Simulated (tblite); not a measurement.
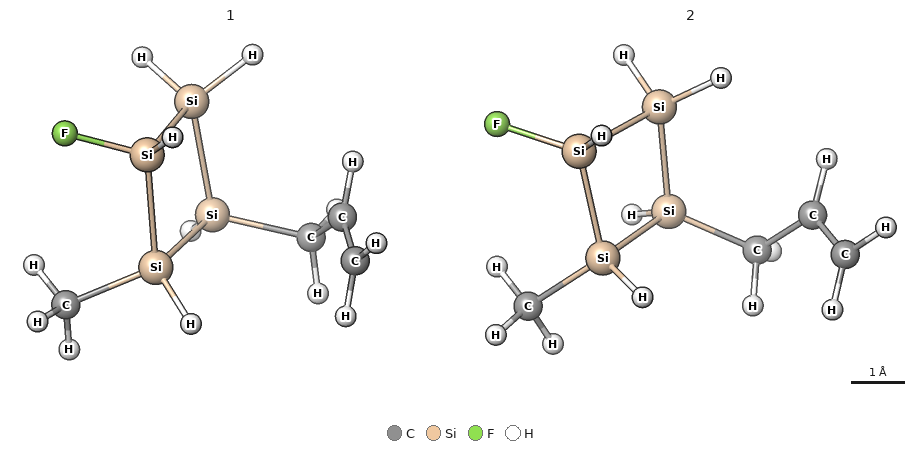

Two geometries of C₄H₁₃FSi₄, drawn at one scale. One is the start of a relaxation, the other its converged end. A ball-and-stick model, seen at a tilt.

Method: GFN2-xTB geometry optimisation, gas phase in tblite. 

Which one is relaxed?

Structure 1 is the relaxed one. After 170 geometry steps the energy has fallen by 30.2 kcal/mol. The largest move after the best rigid fit is that of an H atom, 1.22 Å. Largest moves by element: H 1.22 Å, F 0.87 Å, C 0.68 Å, Si 0.55 Å. Some distances before and after: Si–Si 2.197 → 2.374 Å, Si–Si 2.226 → 2.382 Å, Si–Si 2.256 → 2.354 Å, C–Si 1.844 → 1.928 Å. Among the angles between lasting bonds that change: F–Si–H 113.5° → 98.2°, Si–Si–H 108.6° → 122.7°, C–Si–H 115.8° → 104.8°. Groups turn about C–Si by about 35°, Si–Si by about 25°.

The GFN2-xTB geometry optimisation behind this (22 atoms in its input) took 2 s of wall time on one thread of Arm Neoverse V2, with a peak memory of 0.18 GiB. The host was shared with other jobs, which can slow a run.
